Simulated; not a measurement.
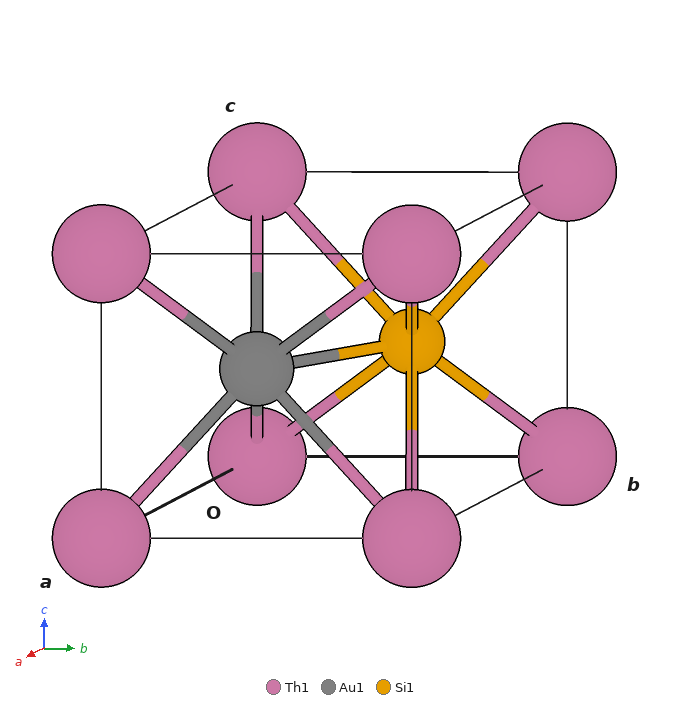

One unit cell; atoms that symmetry makes equivalent share a colour (atoms on faces, edges and corners are repeated). Crystal: ThSiAu, coordinates from a relaxation at fixed volume with the program, DFT LDA, scalar-relativistic, plane waves, PAW. The drawing is computed from the coordinates (standard cell, symmetry found to 0.002 Å).

a = 4.245 Å, b = 4.245 Å, c = 4.087 Å, α = 90.00°, β = 90.00°, γ = 120.00°; space group No. 187, P-6m2.

One atom of each site: Th1 (0, 0, 0); Au1 (2/3, 1/3, 1/2); Si1 (1/3, 2/3, 1/2).

Question: Give the multiplicity, Wyckoff letter and site symmetry of each site.

Answer:
```tsv
site	Wyckoff	symmetry
Th1	1a	-6m2
Au1	1f	-6m2
Si1	1d	-6m2
```

Question: How many free positional parameters does the structure have?

Answer: 0: Th1 0, Au1 0, Si1 0.

Cost: the LDA fixed-volume relaxation behind this (3 atoms in its input) took 12 s (wall time) on 4 threads (processor not recorded). The program was a development build.
